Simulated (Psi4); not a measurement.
## Property calculation of MoSCl$_{2}$F$_{2}$

The run: property calculation of MoSCl$_{2}$F$_{2}$, SMILES [F][Mo]([F])(=[S])([Cl])[Cl]. Method and program: PBE0/def2-TZVPP, RKS, dispersion D4, core potentials def2 (Psi4 1.11).

The geometry was optimised with PBE0/def2-TZVP.

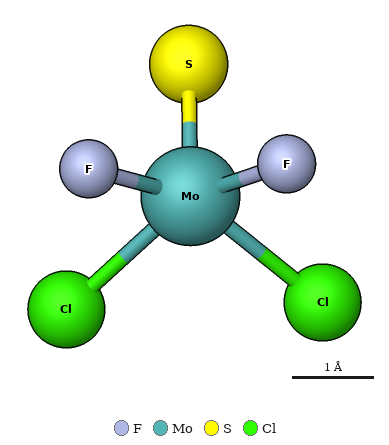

Fig. 1: The structure (ball-and-stick view, seen at a tilt). Sticks mark near contacts.

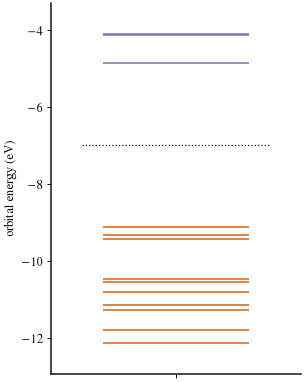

Fig. 2: Orbital energies near the frontier; the dotted line parts filled from empty levels, and levels within 0.02 eV of each other stand side by side. Highest filled −9.12 eV, lowest empty −4.85 eV, 4.27 eV apart.

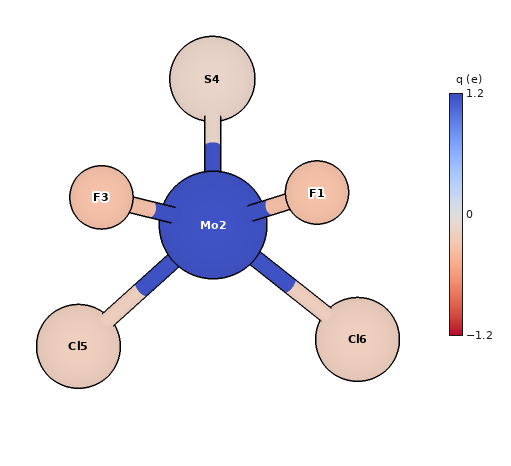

Fig. 3: Mulliken charges, as the colour of each atom (ball-and-stick view, seen at a tilt; atoms are numbered from 1 in the order of the input). By element: F −0.33, Mo +1.16, S −0.13 and Cl −0.19 e.

These pictures come from the run below.

### Input (calc.in)
```
memory 3300 MB

molecule mol {
  0 1
  F     -0.108923    -1.066967     1.548401
  Mo     0.000847    -0.075803    -0.002697
  F      1.597475    -0.974788    -0.211125
  S     -1.315083    -0.937258    -1.329995
  Cl     0.973885     1.590088    -1.184360
  Cl    -1.244368     1.468417     1.085375
  units angstrom
  symmetry c1
}

set basis def2-TZVPP
set scf_type df
set dft_radial_points 99
set dft_spherical_points 590

energy_value, wavefunction = energy("pbe0-d4", return_wfn=True)
oeprop(wavefunction, "DIPOLE", "MULLIKEN_CHARGES", "LOWDIN_CHARGES", "WIBERG_LOWDIN_INDICES", title="PBE0-D4")
```

Launched with:
```bash
psi4 -n 2 calc.in calc.out
```

### What the program printed
```
Psi4 1.11 release

   => Loading Basis Set <=

    Name: DEF2-TZVPP
    Role: ORBITAL
    Keyword: BASIS

    !!!  WARNING: ECP capability is in beta. Please check occupations closely.  !!!

   => PBE0-D4(BJ,EEQ)ATM: Empirical Dispersion <=

        a1 =       0.400856
        a2 =       5.029288
       alp =      16.000000
        s6 =       1.000000
        s8 =       1.200655
        s9 =       1.000000
        ga =       3.000000
        gc =       2.000000
        wf =       6.000000

         ---------------------------------------------------------
                                   SCF
                              RKS Reference
                        2 Threads,   3147 MiB Core
         ---------------------------------------------------------

  ==> Geometry <==

    Molecular point group: c1
    Full point group: C1

    Geometry (in Angstrom), charge = 0, multiplicity = 1:

       Center              X                  Y                   Z               Mass
    ------------   -----------------  -----------------  -----------------  -----------------
         F           -0.011613479235    -1.196374787791     1.636041783698    18.998403162730
         MO           0.098156520765    -0.205210787791     0.084943783698    97.905404820000
         F            1.694784520765    -1.104195787791    -0.123484216302    18.998403162730
         S           -1.217773479235    -1.066665787791    -1.242354216302    31.972071174400
         CL           1.071194520765     1.460680212209    -1.096719216302    34.968852682000
         CL          -1.147058479235     1.339009212209     1.173015783698    34.968852682000

  Running in c1 symmetry.

  Rotational constants: A =      0.04494  B =      0.04439  C =      0.03646 [cm^-1]
  Rotational constants: A =   1347.39151  B =   1330.65780  C =   1093.13743 [MHz]
  Nuclear repulsion =  538.452923252145069

  Charge       = 0
  Multiplicity = 1
  Electrons    = 82
  Nalpha       = 41
  Nbeta        = 41

  ==> Algorithm <==

  SCF Algorithm Type is DF.
  DIIS enabled.
  MOM disabled.
  Fractional occupation disabled.
  Guess Type is SAD.
  Energy threshold   = 1.00e-06
  Density threshold  = 1.00e-06
  Integral threshold = 1.00e-12

  ==> Primary Basis <==

  Basis Set: DEF2-TZVPP
    Blend: DEF2-TZVPP
    Number of shells: 80
    Number of basis functions: 244
    Number of Cartesian functions: 287
    Spherical Harmonics?: true
    Max angular momentum: 4

  Core potential: DEF2-TZVPP
    Number of shells: 4
    Number of ECP primitives: 14
    Number of ECP core electrons: 28
    Max angular momentum: 3

  ==> DFT Potential <==

   => LibXC <=

    Version 7.1.2

   => Composite Functional: PBE0-D4BJEEQATM <=

    PBE0-d4bjeeqatm Hyb-GGA Exchange-Correlation Functional

    Deriv               =              1
    GGA                 =           TRUE
    Meta                =          FALSE

    Exchange Hybrid     =           TRUE
    MP2 Hybrid          =          FALSE

   => Exchange Functionals <=

    0.7500   Perdew, Burke & Ernzerhof

   => Exact (HF) Exchange <=

    0.2500               HF

   => Correlation Functionals <=

    1.0000   Perdew, Burke & Ernzerhof

   => LibXC Density Thresholds  <==

    XC_HYB_GGA_XC_PBEH:  1.00E-15

   => Molecular Quadrature <=

    Radial Scheme          =       TREUTLER
    Pruning Scheme         =           NONE
    Nuclear Scheme         =       TREUTLER

    Blocking Scheme        =         OCTREE
    BS radius alpha        =              1
    Pruning alpha          =              1
    Radial Points          =             99
    Spherical Points       =            590
    Total Points           =         335455
    Total Blocks           =           2553
    Max Points             =            256
    Max Functions          =            207
    Weights Tolerance      =       1.00E-15

   => Loading Basis Set <=

    Name: (DEF2-TZVPP AUX)
    Role: JKFIT
    Keyword: DF_BASIS_SCF

  ==> Integral Setup <==

  DFHelper Memory: AOs need 0.339 GiB; user supplied 0.886 GiB.
  SCF_SUBTYPE=INCORE selected. In-core MEM_DF algorithm will be used.
  Using in-core AOs.

  ==> MemDFJK: Density-Fitted J/K Matrices <==

    J tasked:                   Yes
    K tasked:                   Yes
    wK tasked:                   No
    Memory [MiB]:               906
    Algorithm:                 Core
    Schwarz Cutoff:           1E-12
    Mask sparsity (%):      10.1350
    Fitting Condition:        1E-10

   => Auxiliary Basis Set <=

  Basis Set: (DEF2-TZVPP AUX)
    Blend: DEF2-UNIVERSAL-JKFIT
    Number of shells: 213
    Number of basis functions: 793
    Number of Cartesian functions: 1035
    Spherical Harmonics?: true
    Max angular momentum: 6

  Cached 100.0% of DFT collocation blocks in 1.419 [GiB].

  Minimum eigenvalue in the overlap matrix is 1.5264908380E-03.
  Reciprocal condition number of the overlap matrix is 3.0858438794E-04.
    Using symmetric orthogonalization.

  ==> Pre-Iterations <==

  SCF Guess: Superposition of Atomic Densities via on-the-fly atomic UHF (no occupation information).

   -------------------------
    Irrep   Nso     Nmo
   -------------------------
     A        244     244
   -------------------------
    Total     244     244
   -------------------------

  ==> Iterations <==

                           Total Energy        Delta E     RMS |[F,P]|

   @DF-RKS iter SAD: -1585.56110529433522   -1.58556e+03   0.00000e+00
   @DF-RKS iter   1: -1585.46910919695733    9.19961e-02   5.51519e-03 ADIIS/DIIS
   @DF-RKS iter   2: -1576.00369124869235    9.46542e+00   1.96903e-02 ADIIS/DIIS
   @DF-RKS iter   3: -1586.03142638597842   -1.00277e+01   3.02543e-03 ADIIS/DIIS
   @DF-RKS iter   4: -1585.96574880349635    6.56776e-02   2.95679e-03 ADIIS/DIIS
   @DF-RKS iter   5: -1586.19252017896156   -2.26771e-01   3.11408e-04 ADIIS/DIIS
   @DF-RKS iter   6: -1586.19115593551965    1.36424e-03   3.74494e-04 ADIIS/DIIS
   @DF-RKS iter   7: -1586.19493452673851   -3.77859e-03   3.80876e-05 DIIS
   @DF-RKS iter   8: -1586.19497408111692   -3.95544e-05   1.91598e-05 DIIS
   @DF-RKS iter   9: -1586.19498378085450   -9.69974e-06   6.93441e-06 DIIS
   @DF-RKS iter  10: -1586.19498517459238   -1.39374e-06   2.21080e-06 DIIS
   @DF-RKS iter  11: -1586.19498535908451   -1.84492e-07   7.67687e-07 DIIS
  Energy and wave function converged.

  ==> Post-Iterations <==

   Electrons on quadrature grid:
      Ntotal   =   82.0000060557 ; deviation = 6.056e-06

    Orbital Energies [Eh]
    ---------------------

    Doubly Occupied:

       1A   -101.726551     2A   -101.726467     3A    -89.089346
       4A    -24.788423     5A    -24.788182     6A     -9.553484
       7A     -9.553411     8A     -8.069798     9A     -7.283994
      10A     -7.283909    11A     -7.280994    12A     -7.280930
      13A     -7.280801    14A     -7.280728    15A     -6.002255
      16A     -6.002241    17A     -6.002127    18A     -2.778585
      19A     -1.771675    20A     -1.769595    21A     -1.762135
      22A     -1.210929    23A     -1.208139    24A     -0.861890
      25A     -0.853213    26A     -0.758155    27A     -0.536070
      28A     -0.522013    29A     -0.511874    30A     -0.498889
      31A     -0.491214    32A     -0.445739    33A     -0.433471
      34A     -0.413942    35A     -0.408886    36A     -0.396824
      37A     -0.387252    38A     -0.384608    39A     -0.345806
      40A     -0.342516    41A     -0.335216

    Virtual:

      42A     -0.178392    43A     -0.151634    44A     -0.150404
      45A     -0.101255    46A     -0.045265    47A      0.013141
      48A      0.044947    49A      0.054311    50A      0.054353
      51A      0.170239    52A      0.177636    53A      0.189601
      54A      0.192792    55A      0.215475    56A      0.226373
      57A      0.232502    58A      0.274172    59A      0.276737
      60A      0.279205    61A      0.289721    62A      0.305271
      63A      0.307685    64A      0.324027    65A      0.333039
      66A      0.352518    67A      0.363475    68A      0.369793
      69A      0.394548    70A      0.400628    71A      0.415277
      72A      0.420580    73A      0.426136    74A      0.439779
      75A      0.463582    76A      0.486515    77A      0.504494
      78A      0.516554    79A      0.552604    80A      0.566858
      81A      0.621028    82A      0.638857    83A      0.670408
      84A      0.683247    85A      0.716367    86A      0.727102
      87A      0.742635    88A      0.755511    89A      0.758406
      90A      0.843465    91A      0.880092    92A      0.903910
      93A      0.920466    94A      0.939470    95A      0.971659
      96A      0.986334    97A      0.994827    98A      1.032976
      99A      1.082035   100A      1.126658   101A      1.137499
     102A      1.222829   103A      1.250406   104A      1.257893
     105A      1.295363   106A      1.357365   107A      1.406853
     108A      1.420657   109A      1.467126   110A      1.470819
     111A      1.471672   112A      1.582699   113A      1.585324
     114A      1.601627   115A      1.604457   116A      1.605163
     117A      1.649729   118A      1.693836   119A      1.706609
     120A      1.715669   121A      1.733188   122A      1.753203
     123A      1.761322   124A      1.789232   125A      1.794944
     126A      1.804373   127A      1.816382   128A      1.826220
     129A      1.836328   130A      1.853376   131A      1.872831
     132A      1.894217   133A      1.911279   134A      1.914650
     135A      1.946361   136A      1.978415   137A      1.995354
     138A      2.003049   139A      2.029480   140A      2.030114
     141A      2.066539   142A      2.068193   143A      2.073025
     144A      2.075279   145A      2.094903   146A      2.106338
     147A      2.109738   148A      2.131484   149A      2.152591
     150A      2.163709   151A      2.209873   152A      2.229464
     153A      2.237934   154A      2.247631   155A      2.275472
     156A      2.345817   157A      2.346464   158A      2.390187
     159A      2.396116   160A      2.439692   161A      2.504677
     162A      2.546378   163A      2.601145   164A      2.606077
     165A      2.654066   166A      2.695864   167A      2.730465
     168A      2.748879   169A      2.771950   170A      2.849332
     171A      2.883583   172A      2.928631   173A      2.988508
     174A      2.990067   175A      3.012847   176A      3.027611
     177A      3.121863   178A      3.145125   179A      3.196918
     180A      3.393386   181A      3.460632   182A      3.477410
     183A      3.488371   184A      3.583895   185A      3.627590
     186A      3.946374   187A      3.954454   188A      4.530453
     189A      4.746447   190A      6.665654   191A      6.695537
     192A      6.774299   193A      6.774866   194A      6.854960
     195A      6.856497   196A      6.862687   197A      6.863501
     198A      6.864175   199A      6.866134   200A      6.866843
     201A      6.892698   202A      6.919638   203A      6.961013
     204A      6.963522   205A      6.973339   206A      6.994325
     207A      7.052697   208A      7.056510   209A      8.043363
     210A      8.055454   211A      8.063583   212A      8.068101
     213A      8.159020   214A      8.171694   215A      8.176110
     216A      8.177985   217A      8.189932   218A      8.205145
     219A      8.284932   220A      8.315235   221A      8.320607
     222A      8.339424   223A      8.539163   224A      8.578395
     225A      8.599500   226A      8.672614   227A      8.871337
     228A      8.877559   229A      8.887222   230A      9.008704
     231A      9.306744   232A     10.745357   233A     10.757898
     234A     10.763272   235A     10.768118   236A     11.068083
     237A     11.114068   238A     18.730652   239A     24.415410
     240A     25.243830   241A     25.283118   242A     57.195742
     243A     57.241757   244A     85.523316

    Final Occupation by Irrep:
              A
    DOCC [    41 ]
    NA   [    41 ]
    NB   [    41 ]

  @DF-RKS Final Energy: -1586.19498535908451

   => Energetics <=

    Nuclear Repulsion Energy =            538.4529232521450695
    One-Electron Energy =               -3289.3749968216725392
    Two-Electron Energy =                1248.2310788898125793
    DFT Exchange-Correlation Energy =     -83.4954676934659688
    Empirical Dispersion Energy =          -0.0085229859034578
    VV10 Nonlocal Energy =                  0.0000000000000000
    Total Energy =                      -1586.1949853590845123

Computation Completed

Properties will be evaluated at   0.000000,   0.000000,   0.000000 [a0]

Properties computed using the SCF density matrix

 Multipole Moments:

 ------------------------------------------------------------------------------------
     Multipole            Electronic (a.u.)      Nuclear  (a.u.)        Total (a.u.)
 ------------------------------------------------------------------------------------

 L = 1.  Multiply by 2.5417464519 to convert [e a0] to [Debye]
 Dipole X            :          7.5411247           -8.0338537           -0.4927290
 Dipole Y            :        -13.1318205           13.1335614            0.0017409
 Dipole Z            :          6.6630231           -7.1401312           -0.4771082
 Magnitude           :                                                    0.6858696

 ------------------------------------------------------------------------------------

	total time  =         49 seconds =       0.82 minutes

Properties will be evaluated at   0.000000,   0.000000,   0.000000 [a0]

Properties computed using the PBE0-D4 density matrix

 Multipole Moments:

 ------------------------------------------------------------------------------------
     Multipole            Electronic (a.u.)      Nuclear  (a.u.)        Total (a.u.)
 ------------------------------------------------------------------------------------

 L = 1.  Multiply by 2.5417464519 to convert [e a0] to [Debye]
 Dipole X            :          7.5411247           -8.0338537           -0.4927290
 Dipole Y            :        -13.1318205           13.1335614            0.0017409
 Dipole Z            :          6.6630231           -7.1401312           -0.4771082
 Magnitude           :                                                    0.6858696

 ------------------------------------------------------------------------------------
  Mulliken Charges: (a.u.)
   Center  Symbol    Alpha    Beta     Spin     Total
       1     F     4.66370  4.66370  0.00000 -0.32741
       2    MO     6.42022  6.42022  0.00000  1.15956
       3     F     4.66370  4.66370  0.00000 -0.32740
       4     S     8.06287  8.06287  0.00000 -0.12573
       5    CL     8.59477  8.59477  0.00000 -0.18954
       6    CL     8.59475  8.59475  0.00000 -0.18949

   Total alpha = 41.00000, Total beta = 41.00000, Total charge = -0.00000

  Lowdin Charges: (a.u.)
   Center  Symbol    Alpha    Beta     Spin     Total
       1     F     4.54027  4.54027  0.00000 -0.08055
       2    MO     7.36228  7.36228  0.00000 -0.72456
       3     F     4.54042  4.54042  0.00000 -0.08083
       4     S     7.77687  7.77687  0.00000  0.44626
       5    CL     8.39005  8.39005  0.00000  0.21991
       6    CL     8.39011  8.39011  0.00000  0.21977

  Total alpha = 41.00000, Total beta = 41.00000, Total charge = -0.00000

  Wiberg Bond Indices using Orthogonal Lowdin Orbitals:

  Irrep: 1 Size: 6 x 6

                 1                   2                   3                   4                   5

    1     0.00000000000000     1.50455743355748     0.05985088544134     0.11017052404982     0.05479565408437
    2     1.50455743355748     0.00000000000000     1.50385503130235     3.01631045630794     1.75998327454613
    3     0.05985088544134     1.50385503130235     0.00000000000000     0.11026035991622     0.07220204986027
    4     0.11017052404982     3.01631045630794     0.11026035991622     0.00000000000000     0.15595372009976
    5     0.05479565408437     1.75998327454613     0.07220204986027     0.15595372009976     0.00000000000000
    6     0.07192273819168     1.75999722136515     0.05498707270015     0.15601169474561     0.09864160387114

                 6

    1     0.07192273819168
    2     1.75999722136515
    3     0.05498707270015
    4     0.15601169474561
    5     0.09864160387114
    6     0.00000000000000

  Atomic Valences:

 #  #
 Irrep: 1
      1:    1.801297235324697
      2:    9.544703417079042
      3:    1.801155399220322
      4:    3.548706755119350
      5:    2.141576302461675
      6:    2.141560330873727

    Psi4 run time: 0:00:49.79
```

### Key numbers

| quantity | value |
| --- | --- |
| outcome | converged |
| total energy | −1586.194985 hartree |
| dispersion energy | −0.008523 hartree |
| basis functions | 244 |
| HOMO | −9.12 eV |
| LUMO | −4.85 eV |
| dipole moment | 1.74 D |
| hardware | 2 threads of Intel Xeon @ 2.50GHz (Skylake/Cascade Lake), 189 GiB of memory available, shared host |
| wall time | 53 s (CPU time 1.9 min) |
| peak memory | 2.1 GiB |
